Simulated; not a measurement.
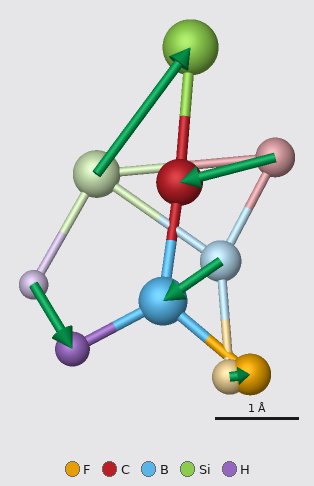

This is a relaxation of CHBFSi (charge −1). The starting structure is drawn faded, the final one solid; green arrows show the displacements, at their true length. The two geometries are superimposed by the best rigid fit.

Style: ball-and-stick. Shown at a tilt.



Computed with an electronic-structure code, RKS PBE-D4/def2-SVPD. (force threshold 0.03 eV/Å; at most 250 steps)

> Which element moves most?

Silicon: up to 1.92 Å, against 1.19 Å for carbon.

> What did the optimiser do to the structure, and how much energy did it gain?

After 18 accepted moves (19 points after the start) the energy has fallen by 2.734 eV. Largest force component: 3.5 eV/Å at the start, 0.028 eV/Å at the end. The line search rejected the trial step at point 6 of the run, counted from 0. The atom that moves furthest after the best rigid fit is the Si atom (1.92 Å). By element the largest moves are Si 1.92 Å, C 1.19 Å, H 0.94 Å, B 0.85 Å, F 0.25 Å. Among the contacts that change: H–Si 1.556 → 3.982 Å, B–Si 1.865 → 3.160 Å, B–H 2.275 → 1.236 Å, C–Si 2.166 → 1.681 Å. New bonds form: B–H (2.27 → 1.24 Å). Bonds break: B–Si (1.86 → 3.16 Å), H–Si (1.56 → 3.98 Å). Bond angles that change, for instance: B–C–Si 58.2° → 176.6°, F–B–C 148.2° → 123.5°. Cost: 36 s on 2 threads of Intel Xeon Platinum 8259CL @ 2.50GHz, on a shared host.
